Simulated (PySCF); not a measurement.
# CN (SMILES [C]#N) at USVWN5/cc-pVTZ

What is the vertical doublet–quartet gap of CN at USVWN5/cc-pVTZ? 

The calculation is run with PySCF 2.14.0.

3 further runs of the same task are left out: 3 set aside as unsound or not needed.

**1. The system as given**

The species is CN (2 atoms), meant as a doublet with charge 0. As SMILES, `[C]#N`. The coordinates come from a PBE0-D4/def2-TZVP relaxation.

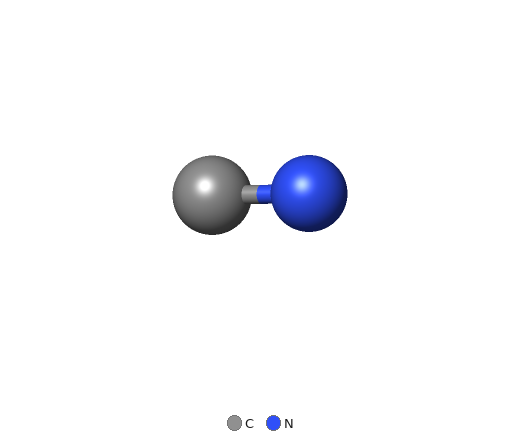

Viewed from a chosen angle; carbon grey, nitrogen blue.

**2. A single-point energy at USVWN5/cc-pVTZ**

run.py reads:

```python
from pyscf import gto, dft

system = gto.M(
    atom=[
    ('C', (0.495600, -0.160400, 0.255200)),
    ('N', (-0.495600, 0.160400, -0.255200)),
],
    spin=1,
    basis='cc-pvtz',
    max_memory=1860,
    verbose=3,
    charge=0,
)

mf = dft.UKS(system)
mf.xc = 'svwn'
mf.conv_tol = 1e-10
mf.grids.level = 5
mf.kernel()
if not mf.converged:
    mf = mf.newton().run(mf.mo_coeff, mf.mo_occ)

e_final = mf.e_tot
print('E(%s) = %.9f' % ('SVWN5', e_final))
```

Command:

```sh
$ OMP_NUM_THREADS=1 python run.py
```

Output:

```text
converged SCF energy = -91.9472275216138  <S^2> = 0.75431611  2S+1 = 2.0043115
E(SVWN5) = -91.947227522
```

It took 3.6 s on 1 thread of Arm Neoverse V2, shared host; peak memory 0.19 GiB.

**3. The quartet**

run.py reads:

```python
from pyscf import gto, dft

mol = gto.Mole()
mol.atom = '''
C        0.495600      -0.160400       0.255200
N       -0.495600       0.160400      -0.255200
'''
mol.verbose = 3
mol.basis = 'cc-pvtz'
mol.charge = 0
mol.spin = 3
mol.max_memory = 1860
mol.build()

mf = dft.UKS(mol)
mf.xc = 'svwn'
mf.conv_tol = 1e-10
mf.grids.level = 5
mf.kernel()
if not mf.converged:
    mf = mf.newton().run(mf.mo_coeff, mf.mo_occ)

energy = mf.e_tot
print('E(%s) = %.9f' % ('SVWN5', energy))
```

Command:

```sh
$ OMP_NUM_THREADS=1 python run.py
```

Output:

```text
WARN: HOMO -0.0408645163677517 >= LUMO -0.371871274260109

WARN: HOMO -0.115939929265263 >= LUMO -0.324237089356775

WARN: HOMO -0.110622323586936 >= LUMO -0.33670928718437

WARN: HOMO -0.0969624306173537 >= LUMO -0.331991843554408

WARN: HOMO -0.0954864843800091 >= LUMO -0.335622729228557

WARN: HOMO -0.0991101178219747 >= LUMO -0.337732727454356

WARN: HOMO -0.0988578711648006 >= LUMO -0.333764646447322

WARN: HOMO -0.0988444846349027 >= LUMO -0.333775972774552

WARN: HOMO -0.0985167252450744 >= LUMO -0.329360678813945

WARN: HOMO -0.0999767792854449 >= LUMO -0.326640789853476

WARN: HOMO -0.100190775431773 >= LUMO -0.32398807154296

WARN: HOMO -0.101321467675842 >= LUMO -0.32338303826095

WARN: HOMO -0.106427646922258 >= LUMO -0.319012779739875

WARN: HOMO -0.106546597158212 >= LUMO -0.318908477143157

WARN: HOMO -0.105586741263327 >= LUMO -0.318998517951995

WARN: HOMO -0.105359068752954 >= LUMO -0.318987512236193

WARN: HOMO -0.105367233157391 >= LUMO -0.318972182645295

WARN: HOMO -0.105364170547899 >= LUMO -0.318974873963736

WARN: HOMO -0.105362742104617 >= LUMO -0.318973956982987

WARN: HOMO -0.105363031917191 >= LUMO -0.318974446994051

converged SCF energy = -91.6931621162205  <S^2> = 3.7545863  2S+1 = 4.0022925
E(SVWN5) = -91.693162116
```

It took 5.4 s on 1 thread of Arm Neoverse V2, shared host; peak memory 0.19 GiB.

**4. Outcome**

At USVWN5/cc-pVTZ:

```
                                        quantity         value
                           doublet: total energy  -91.94723 Eh
                          doublet: dipole moment        1.10 D
     doublet: HOMO energy (highest over α and β)      -9.55 eV
      doublet: LUMO energy (lowest over α and β)      -8.03 eV
                                   doublet: ⟨S²⟩         0.754
                           quartet: total energy  -91.69316 Eh
                          quartet: dipole moment        0.76 D
     quartet: HOMO energy (highest over α and β)      -2.87 eV
                                   quartet: ⟨S²⟩         3.755
vertical energy of the quartet above the doublet      6.913 eV
```

In words: At this shape the quartet lies 6.91 eV (667 kJ/mol) above the doublet.
